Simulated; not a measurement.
# Fe₂As: what the fields show

Input file:

```
crystal:
  lattice:
    - [3.6716968696, 0.0, 0.0]
    - [0.0, 3.6716968696, 0.0]
    - [0.0, 0.0, 5.7701120687]
  atoms:
    - { symbol: Fe, position: [0.0, 0.0, 0.0], spin: 4.0 }
    - { symbol: Fe, position: [0.5, 0.5, 0.0], spin: 4.0 }
    - { symbol: Fe, position: [0.5, 0.0, 0.6850709873], spin: 4.0 }
    - { symbol: Fe, position: [0.0, 0.5, 0.3149290127], spin: -4.0 }
    - { symbol: As, position: [0.5, 0.0, 0.2649864407] }
    - { symbol: As, position: [0.0, 0.5, 0.7350135593] }
basis:
  ecutwfc: 420
kpoints:
  mp_grid: { grid: [8, 8, 6] }
hamiltonian:
  xc: pbe
scf:
  occupations: { method: gaussian, width: 0.1 }
output:
  forces: true
  stress: true
  eigenvalues: true
  populations: true
  write_density: true
  write_potential: true
  elf: true
  volumetric_format: npy
magnetization:
  spin_polarized: true
relax:
  adjacent_minimum: "off"
  f_tol: 0.01
  max_steps: 40
  cell: { stress_tol: 0.05 }
```

Launched as:

```sh
dft run input.yaml --threads 1 --pin off --max-ram 2560MiB --backend cpu --events-out ev --progress --plain --runs-dir out
```

Below, planes, directions and counts refer to the conventional cell (a = 3.61 Å, b = 3.61 Å, c = 6.00 Å, α = 90.00°, β = 90.00°, γ = 90.00°).

The fields are those of the relaxed geometry.

Space group P4mm; a generated structure, not necessarily the stable one; the SCF solution may not be the lowest one; the program warned that another magnetic order may lie lower; spin-polarised.

The calculation used DFT PBE, scalar-relativistic, plane waves, PAW.

In a PAW calculation such maps are meaningful between the atoms, not at the nuclei.

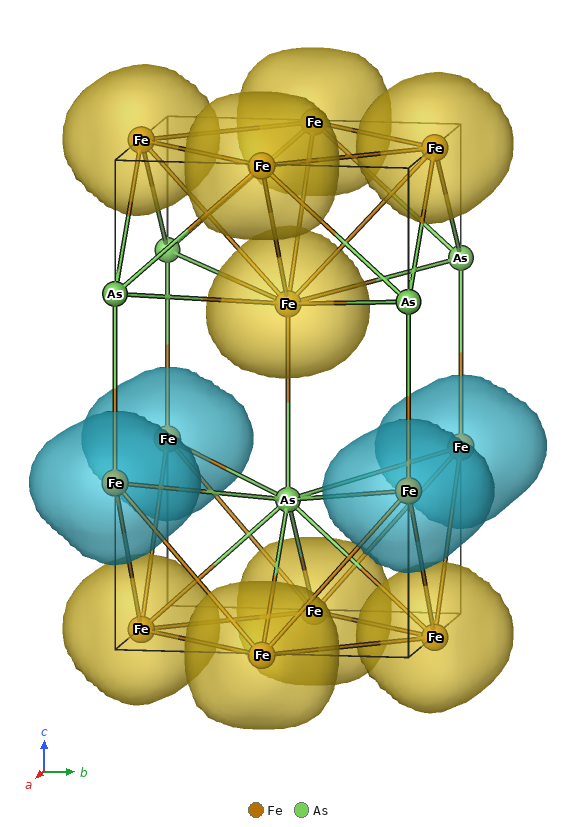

Figure 1. Isosurfaces of the spin density (up minus down) at +0.08 (yellow) and −0.08 e/Å³ (cyan), seen slightly off an axis. Sticks mark near contacts.

Which atoms carry the moments, and with what signs?

Answer. The spin density sits on Fe: +2.4 μB, +1.9 μB (×2) and −1.9 μB in one cell of 6 atoms, with smaller moments on As (up to −0.05 μB): ferrimagnetic (opposed moments on unlike sites) in this solution. The cell of the calculation (6 atoms) carries 4.2 μB of net spin moment.

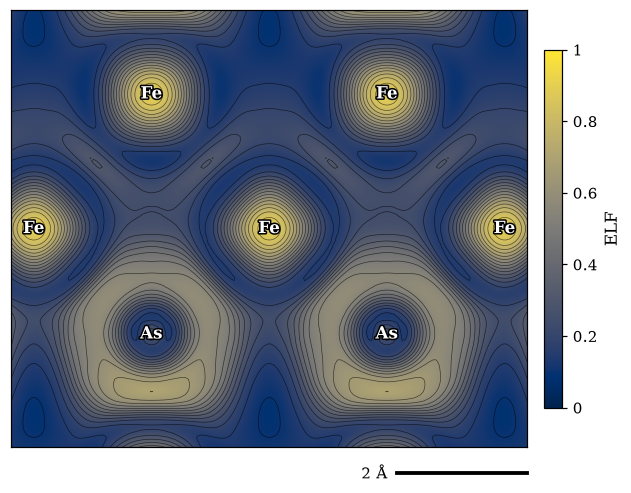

Figure 2. ELF on the (010) plane of the conventional cell.

Interpret the plot.

Answer.
- Atoms in the plane: Fe and As.
- Fe–As (2.42 Å): the ELF is about 0.40 at the midpoint.
- Fe–Fe (2.74 Å): the ELF is about 0.30 at the midpoint.
- The features right at Fe lie inside the PAW spheres, where the map follows smoothed inner orbitals and isn't to be read closely.

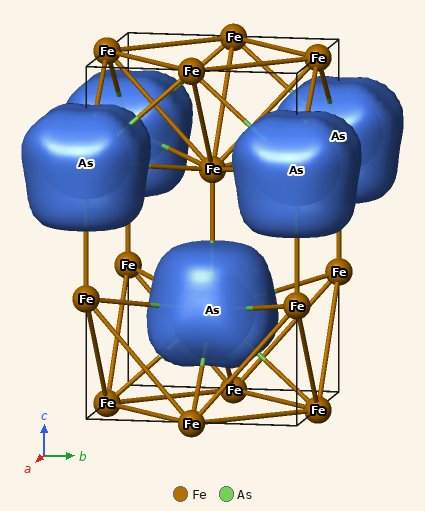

Figure 3. Isosurface of the ELF at 0.55 (blue), seen slightly off an axis. Core shells and regions of very low density are left out. Sticks mark near contacts.

Identify the bonds, lone pairs and shells in this picture.

Answer. The surface consists of two regions wrapped around As (the valence shell of each), counted in one cell of 6 atoms. Regions shared between cells count once. Along the contacts the grid gives the following. Fe–As (2.32 Å): the ELF peaks at about 0.70 between the atoms. Fe–Fe (2.55 Å): the ELF is about 0.30 at the midpoint.

Timing: the PBE cell relaxation behind this (6 atoms in its input) took 19 min of wall time on one thread of Intel Xeon at 2.7 GHz, with a peak memory of 0.75 GiB. The host was shared, so the time is rough. The program was a development build.
